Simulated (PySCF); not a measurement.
CH₈OSi₂: geometry relaxation

CH₈OSi₂, computed with PBE0-D3(BJ)/def2-SVP geometry optimisation, gas phase (PySCF 2.14.0).

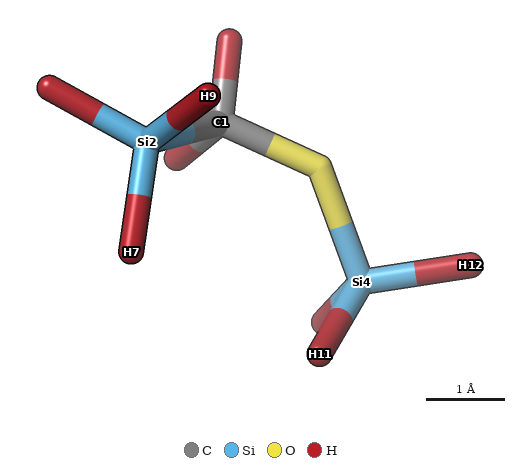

*The starting structure (stick view, seen at a tilt; atoms are numbered from 1 in the order of the input).*

Bond lengths as drawn: C–H 1.08 to 1.12 Å, C–O 1.40 Å, C–Si 1.90 Å, H–Si 1.42 to 1.49 Å and O–Si 1.60 Å.

Summary

| quantity | value |
| --- | --- |
| outcome | converged |
| total energy | −696.482140 hartree |
| dipole moment | 0.99 D |
| point group | C1 |
| hardware | 1 CPU thread, shared host |
| wall time | 55 s |
| peak memory | 0.57 GiB |

Input
```
{"job": {"xc": "PBE0", "basis": "def2-SVP", "d3": "d3bj", "grid": 2, "kind": "geom", "shake": 0.01}, "charge": 0, "multiplicity": 1}
C      0.123833     0.273273     1.006517
Si    -0.479641    -1.525443     0.928195
O      0.853519     0.659440    -0.125099
Si     0.451564     1.145479    -1.591363
H     -0.755695     0.969090     1.088096
H      0.732915     0.465631     1.878711
H     -1.372568    -1.695954    -0.202913
H     -1.163545    -1.779864     2.181120
H      0.692390    -2.380915     0.804978
H     -0.477849     2.303190    -1.503635
H     -0.299205     0.085994    -2.314189
H      1.732773     1.452492    -2.133417
```

The first line tells a small driver script what to run in PySCF; the rest is the geometry in Å.

Launch command:
```bash
OMP_NUM_THREADS=1 python <driver script> task.json out
```

Output
```
step   0  E = -696.47173576  max force = 0.038884
step   1  E = -696.48153215  max force = 0.007358
step   2  E = -696.48188844  max force = 0.002328
step   3  E = -696.48197254  max force = 0.001817
step   4  E = -696.48201481  max force = 0.001501
step   5  E = -696.48204691  max force = 0.000693
step   6  E = -696.48207094  max force = 0.001226
step   7  E = -696.48209612  max force = 0.001247
step   8  E = -696.48211860  max force = 0.001024
step   9  E = -696.48213410  max force = 0.000301
step  10  E = -696.48213972  max force = 0.000267
optimisation converged
```

Trajectory as extended XYZ (Å, eV, eV/Å), 11 frames, from step=0 to step=10
```
12
Properties=species:S:1:pos:R:3:forces:R:3 step=0 energy=-18951.96125
C     0.1238    0.2733    1.0065   -1.1497   0.8134  -0.8878
Si   -0.4796   -1.5254    0.9282    0.5499   0.8300   0.1710
O     0.8535    0.6594   -0.1251    1.0238  -0.9323   1.9995
Si    0.4516    1.1455   -1.5914   -1.4591   0.2143  -0.8308
H    -0.7557    0.9691    1.0881    0.1910  -0.4466   0.2915
H     0.7329    0.4656    1.8787    0.4021  -0.0476   0.6834
H    -1.3726   -1.6960   -0.2029   -0.5048  -0.1538  -0.6264
H    -1.1636   -1.7799    2.1811   -0.4971  -0.2954   0.7250
H     0.6924   -2.3809    0.8050    0.4979  -0.5401  -0.1082
H    -0.4778    2.3032   -1.5036   -0.0590   0.3155  -0.1307
H    -0.2992    0.0860   -2.3142    0.0164  -0.1591  -0.3340
H     1.7328    1.4525   -2.1334    0.9888   0.4019  -0.9525
12
Properties=species:S:1:pos:R:3:forces:R:3 step=1 energy=-18952.22783
C     0.0606    0.3261    0.9592    0.3783  -0.1461   0.1725
Si   -0.5132   -1.4892    0.9632   -0.0806   0.0039  -0.1089
O     0.9121    0.6082   -0.1273    0.1139   0.0096  -0.0261
Si    0.4978    1.1360   -1.6461   -0.1920  -0.0224  -0.0982
H    -0.8055    1.0040    1.0021   -0.1931   0.1388  -0.0181
H     0.6358    0.5070    1.8887   -0.0981   0.0059  -0.0754
H    -1.4286   -1.7213   -0.1946   -0.0073  -0.0346  -0.0191
H    -1.2507   -1.7834    2.2281   -0.0209   0.0132   0.0446
H     0.6551   -2.4085    0.8414    0.0337   0.0262   0.0201
H    -0.3907    2.3401   -1.5593   -0.0358  -0.0522   0.0165
H    -0.1961    0.0652   -2.4315   -0.0565   0.0413   0.0443
H     1.7425    1.4970   -2.3637    0.1583   0.0166   0.0476
12
Properties=species:S:1:pos:R:3:forces:R:3 step=2 energy=-18952.23752
C     0.0790    0.3244    0.9567   -0.0182   0.0097   0.0033
Si   -0.5137   -1.4856    0.9523   -0.0348  -0.0021  -0.0256
O     0.9305    0.6035   -0.1307    0.1197  -0.0303   0.0515
Si    0.4887    1.1304   -1.6424   -0.0324   0.0265  -0.0823
H    -0.7923    1.0091    0.9849   -0.0124  -0.0089   0.0181
H     0.6384    0.5094    1.8912   -0.0011   0.0060  -0.0260
H    -1.4099   -1.7278   -0.2200    0.0135  -0.0043   0.0030
H    -1.2730   -1.7640    2.2107   -0.0060   0.0061   0.0017
H     0.6588   -2.4038    0.8604    0.0097   0.0027   0.0143
H    -0.4077    2.3253   -1.5338   -0.0266  -0.0170   0.0029
H    -0.2226    0.0646   -2.4160   -0.0280   0.0163   0.0130
H     1.7428    1.4958   -2.3533    0.0166  -0.0047   0.0261
12
Properties=species:S:1:pos:R:3:forces:R:3 step=3 energy=-18952.23981
C     0.0886    0.3223    0.9505   -0.0935   0.0267  -0.0348
Si   -0.5134   -1.4850    0.9475    0.0103  -0.0020   0.0128
O     0.9468    0.5972   -0.1335    0.0751  -0.0328   0.0379
Si    0.4854    1.1298   -1.6392   -0.0035   0.0340  -0.0381
H    -0.7838    1.0078    0.9706    0.0180  -0.0178   0.0170
H     0.6403    0.5116    1.8873    0.0220  -0.0022   0.0077
H    -1.3897   -1.7368   -0.2370    0.0099   0.0029  -0.0015
H    -1.2937   -1.7482    2.1970   -0.0040   0.0029  -0.0092
H     0.6604   -2.4047    0.8858   -0.0046  -0.0055   0.0101
H    -0.4155    2.3194   -1.5111   -0.0053   0.0004  -0.0007
H    -0.2447    0.0717   -2.4047   -0.0038  -0.0008  -0.0034
H     1.7383    1.4962   -2.3532   -0.0206  -0.0058   0.0022
12
Properties=species:S:1:pos:R:3:forces:R:3 step=4 energy=-18952.24096
C     0.0944    0.3191    0.9427   -0.0772   0.0242  -0.0271
Si   -0.5109   -1.4871    0.9472    0.0254   0.0009   0.0175
O     0.9606    0.5886   -0.1377    0.0197  -0.0251   0.0072
Si    0.4828    1.1327   -1.6366   -0.0035   0.0207   0.0022
H    -0.7779    1.0051    0.9547    0.0203  -0.0143   0.0128
H     0.6401    0.5127    1.8820    0.0217  -0.0031   0.0118
H    -1.3644   -1.7507   -0.2508    0.0057   0.0018  -0.0053
H    -1.3154   -1.7333    2.1847   -0.0046   0.0017  -0.0086
H     0.6619   -2.4100    0.9201   -0.0079  -0.0052   0.0072
H    -0.4138    2.3235   -1.4881    0.0101   0.0080   0.0003
H    -0.2685    0.0856   -2.3967    0.0109  -0.0077  -0.0072
H     1.7300    1.4952   -2.3613   -0.0206  -0.0020  -0.0107
12
Properties=species:S:1:pos:R:3:forces:R:3 step=5 energy=-18952.24183
C     0.0973    0.3144    0.9326   -0.0182   0.0108   0.0003
Si   -0.5062   -1.4920    0.9504    0.0197   0.0025   0.0076
O     0.9714    0.5758   -0.1451   -0.0356  -0.0110  -0.0271
Si    0.4792    1.1390   -1.6347   -0.0005   0.0023   0.0321
H    -0.7746    1.0001    0.9360    0.0078  -0.0047   0.0064
H     0.6383    0.5143    1.8738    0.0113  -0.0004   0.0045
H    -1.3309   -1.7737   -0.2633    0.0035  -0.0008  -0.0059
H    -1.3400   -1.7179    2.1720   -0.0054   0.0003  -0.0043
H     0.6652   -2.4169    0.9670   -0.0045  -0.0014   0.0048
H    -0.3997    2.3397   -1.4617    0.0159   0.0089   0.0007
H    -0.2997    0.1091   -2.3907    0.0141  -0.0085  -0.0050
H     1.7189    1.4895   -2.3762   -0.0079   0.0019  -0.0141
12
Properties=species:S:1:pos:R:3:forces:R:3 step=6 energy=-18952.24249
C     0.0963    0.3094    0.9236    0.0343  -0.0015   0.0221
Si   -0.5004   -1.4985    0.9563    0.0049   0.0015  -0.0044
O     0.9741    0.5620   -0.1544   -0.0630   0.0014  -0.0425
Si    0.4750    1.1469   -1.6345    0.0077  -0.0103   0.0402
H    -0.7761    0.9936    0.9202   -0.0056   0.0027   0.0008
H     0.6353    0.5172    1.8649    0.0009   0.0036  -0.0050
H    -1.2972   -1.8007   -0.2711    0.0030  -0.0016  -0.0044
H    -1.3606   -1.7078    2.1624   -0.0050  -0.0011  -0.0006
H     0.6713   -2.4210    1.0138    0.0008   0.0021   0.0034
H    -0.3744    2.3653   -1.4403    0.0109   0.0049  -0.0006
H    -0.3338    0.1379   -2.3876    0.0066  -0.0042  -0.0004
H     1.7096    1.4771   -2.3932    0.0045   0.0026  -0.0085
12
Properties=species:S:1:pos:R:3:forces:R:3 step=7 energy=-18952.24317
C     0.0920    0.3039    0.9152    0.0641  -0.0093   0.0327
Si   -0.4926   -1.5070    0.9649   -0.0102  -0.0015  -0.0125
O     0.9691    0.5456   -0.1665   -0.0613   0.0102  -0.0399
Si    0.4695    1.1569   -1.6359    0.0171  -0.0159   0.0299
H    -0.7828    0.9843    0.9052   -0.0148   0.0059  -0.0035
H     0.6308    0.5233    1.8544   -0.0068   0.0070  -0.0121
H    -1.2570   -1.8342   -0.2767    0.0027  -0.0003  -0.0018
H    -1.3806   -1.7029    2.1530   -0.0032  -0.0026   0.0017
H     0.6824   -2.4213    1.0663    0.0051   0.0041   0.0021
H    -0.3345    2.4023   -1.4219   -0.0001  -0.0007  -0.0027
H    -0.3784    0.1772   -2.3847   -0.0054   0.0027   0.0047
H     1.7011    1.4534   -2.4132    0.0127   0.0004   0.0014
12
Properties=species:S:1:pos:R:3:forces:R:3 step=8 energy=-18952.24378
C     0.0858    0.2999    0.9103    0.0526  -0.0091   0.0263
Si   -0.4848   -1.5147    0.9729   -0.0146  -0.0037  -0.0110
O     0.9583    0.5324   -0.1770   -0.0323   0.0100  -0.0211
Si    0.4644    1.1654   -1.6381    0.0189  -0.0119   0.0085
H    -0.7929    0.9750    0.8955   -0.0137   0.0036  -0.0049
H     0.6258    0.5317    1.8459   -0.0080   0.0072  -0.0118
H    -1.2212   -1.8621   -0.2801    0.0017   0.0021   0.0002
H    -1.3941   -1.7060    2.1457   -0.0008  -0.0031   0.0018
H     0.6961   -2.4170    1.1077    0.0053   0.0033   0.0007
H    -0.2921    2.4380   -1.4127   -0.0086  -0.0036  -0.0036
H    -0.4225    0.2158   -2.3805   -0.0125   0.0075   0.0066
H     1.6962    1.4231   -2.4294    0.0119  -0.0024   0.0084
12
Properties=species:S:1:pos:R:3:forces:R:3 step=9 energy=-18952.24421
C     0.0803    0.2983    0.9093    0.0155  -0.0045   0.0103
Si   -0.4788   -1.5197    0.9777   -0.0075  -0.0032  -0.0034
O     0.9475    0.5253   -0.1828    0.0018   0.0034  -0.0001
Si    0.4611    1.1704   -1.6398    0.0110  -0.0025  -0.0088
H    -0.8028    0.9680    0.8914   -0.0056  -0.0006  -0.0036
H     0.6210    0.5402    1.8416   -0.0040   0.0047  -0.0050
H    -1.1976   -1.8775   -0.2825    0.0000   0.0030   0.0008
H    -1.3995   -1.7143    2.1412    0.0011  -0.0021   0.0006
H     0.7084   -2.4110    1.1298    0.0022   0.0008  -0.0007
H    -0.2601    2.4630   -1.4127   -0.0084  -0.0028  -0.0026
H    -0.4561    0.2442   -2.3751   -0.0106   0.0068   0.0045
H     1.6955    1.3945   -2.4379    0.0046  -0.0031   0.0079
12
Properties=species:S:1:pos:R:3:forces:R:3 step=10 energy=-18952.24436
C     0.0777    0.2984    0.9100   -0.0072  -0.0016  -0.0001
Si   -0.4761   -1.5214    0.9788    0.0003  -0.0009   0.0010
O     0.9431    0.5242   -0.1835    0.0137  -0.0006   0.0075
Si    0.4604    1.1716   -1.6402    0.0016   0.0025  -0.0095
H    -0.8081    0.9648    0.8900    0.0002  -0.0023  -0.0020
H     0.6177    0.5451    1.8411   -0.0010   0.0022   0.0005
H    -1.1898   -1.8805   -0.2838   -0.0010   0.0019   0.0005
H    -1.3992   -1.7204    2.1397    0.0013  -0.0009   0.0001
H     0.7145   -2.4078    1.1337   -0.0003  -0.0005  -0.0014
H    -0.2475    2.4721   -1.4156   -0.0026  -0.0005  -0.0011
H    -0.4706    0.2554   -2.3707   -0.0044   0.0025   0.0016
H     1.6969    1.3797   -2.4394   -0.0007  -0.0019   0.0030
```

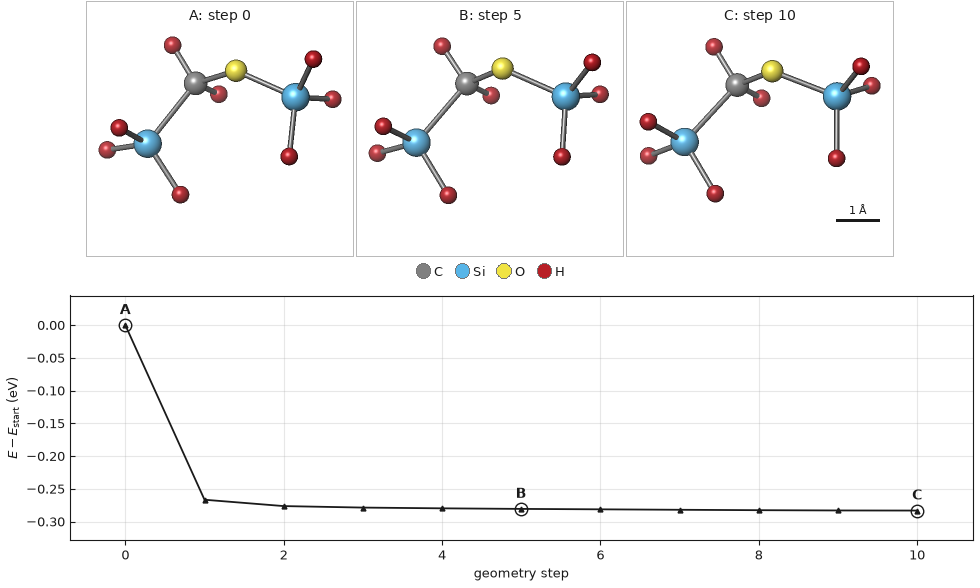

*Frames of the relaxation (ball-and-stick view, seen at a tilt) above the curves, on which the letters mark them (steps are counted from 0).*

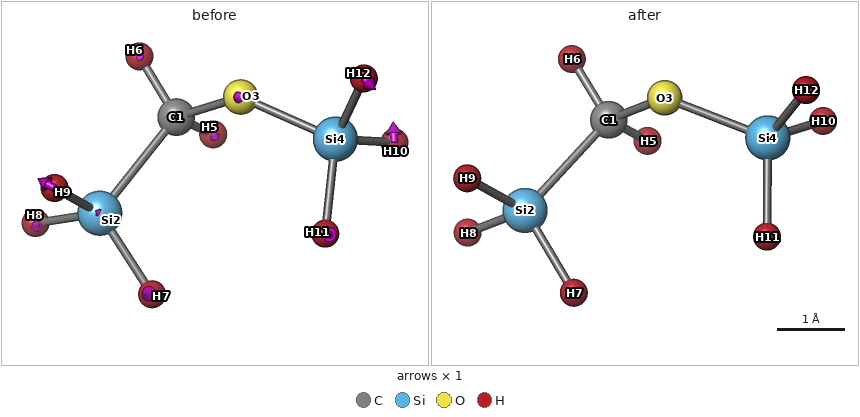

*Before (left) and after (right) the relaxation, at one scale (ball-and-stick view, seen at a tilt). The pink arrows give the displacements, at true length.*

The atom that moves furthest after the best rigid fit is H10 (0.33 Å). By element the largest moves are H 0.33 Å, O 0.17 Å, Si 0.08 Å, C 0.06 Å. Among the contacts that change: O3–Si4 1.596 → 1.666 Å, Si4–H12 1.425 → 1.487 Å, Si2–H8 1.450 → 1.496 Å, Si2–H7 1.451 → 1.494 Å. Among the angles that change: C1–O3–Si4 134.0° → 124.2°, O3–Si4–H12 100.9° → 106.5°, O3–C1–H5 107.2° → 112.3°. The energy falls by 0.283 eV in 10 geometry steps. Largest force component: 2 eV/Å at the start, 0.014 eV/Å at the end. (Atoms are counted from 1 in the order of the input.)

Hardware: one thread of Arm Neoverse V1. The machine was shared with other jobs.
